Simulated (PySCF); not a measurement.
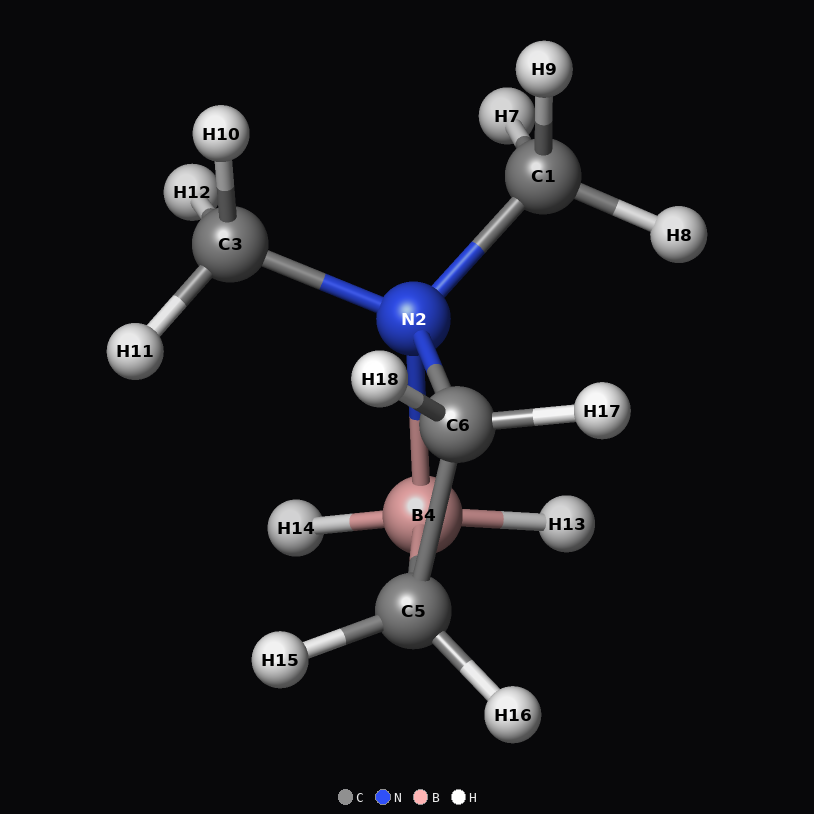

Computed geometry: GFN2-xTB optimisation. No frequency run is at hand to confirm it as a minimum. Properties computed with B3LYP/pcJ-1 indirect spin-spin coupling, non-relativistic, gas phase (PySCF 2.14.0). Isotopes: 11B, 13C, 1H, 15N.

Give the spin–spin coupling constants of these pairs, with the number of bonds between them: C1/N2, N2/C3, B4/H14, N2/H8, N2/H7, N2/H11, N2/H13, B4/H16, B4/H15, B4/C6, N2/H16, B4/H9, B4/H10, B4/H8.

```json
{"pair": "C1, N2", "bonds apart": "1", "J (Hz)": "−6.2"}
{"pair": "N2, C3", "bonds apart": "1", "J (Hz)": "−6.5"}
{"pair": "B4, H14", "bonds apart": "1", "J (Hz)": "116.4"}
{"pair": "N2, H8", "bonds apart": "2", "J (Hz)": "−0.9"}
{"pair": "N2, H7", "bonds apart": "2", "J (Hz)": "−0.5"}
{"pair": "N2, H11", "bonds apart": "2", "J (Hz)": "−0.6"}
{"pair": "N2, H13", "bonds apart": "2", "J (Hz)": "−0.7"}
{"pair": "B4, H16", "bonds apart": "2", "J (Hz)": "−3.3"}
{"pair": "B4, H15", "bonds apart": "2", "J (Hz)": "−4.1"}
{"pair": "B4, C6", "bonds apart": "2", "J (Hz)": "−8.4"}
{"pair": "N2, H16", "bonds apart": "3", "J (Hz)": "−7.9"}
{"pair": "B4, H9", "bonds apart": "3", "J (Hz)": "4.4"}
{"pair": "B4, H10", "bonds apart": "3", "J (Hz)": "4.2"}
{"pair": "B4, H8", "bonds apart": "3", "J (Hz)": "1.1"}
```

The geometry is semi-empirical. Around B such bond lengths and angles can be off by a tenth of an ångström or more and by several degrees, and values that hang on the shape move with them.

Timing: the B3LYP/pcJ-1 indirect spin-spin coupling run behind this (18 atoms in its input) needed 55 s of wall time on one thread of Intel Xeon Platinum 8488C, with a peak memory of 1.1 GiB. The host was shared with other jobs, which can slow a run.
